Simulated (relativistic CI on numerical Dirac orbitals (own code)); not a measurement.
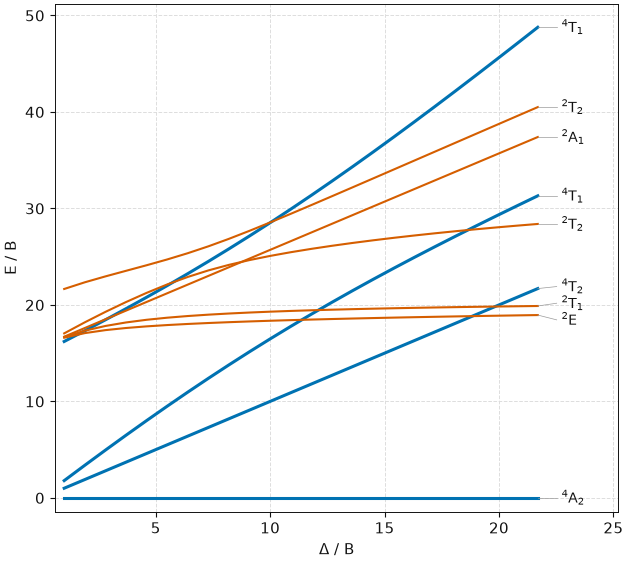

Term energies above the ground term against the cubic field splitting, with B = 820 cm⁻¹, C = 3,200 cm⁻¹. Parametric ligand-field model of a d shell (Racah B and C, crystal field, no spin-orbit coupling), computed by exact diagonalisation. Parity subscripts are left off.

Question: Which d count and geometry does this diagram belong to?

Answer: d⁷ in a tetrahedral field (d³ in an octahedral field gives the same diagram). The ground term is ⁴A₂ over the whole range. At Δ/B = 16.3 the lowest spin-allowed transitions from ⁴A₂ go to ⁴T₂ at 13,400 cm⁻¹ (748 nm), ⁴T₁ at 20,400 cm⁻¹ (489 nm) and ⁴T₁ at 32,000 cm⁻¹ (313 nm).
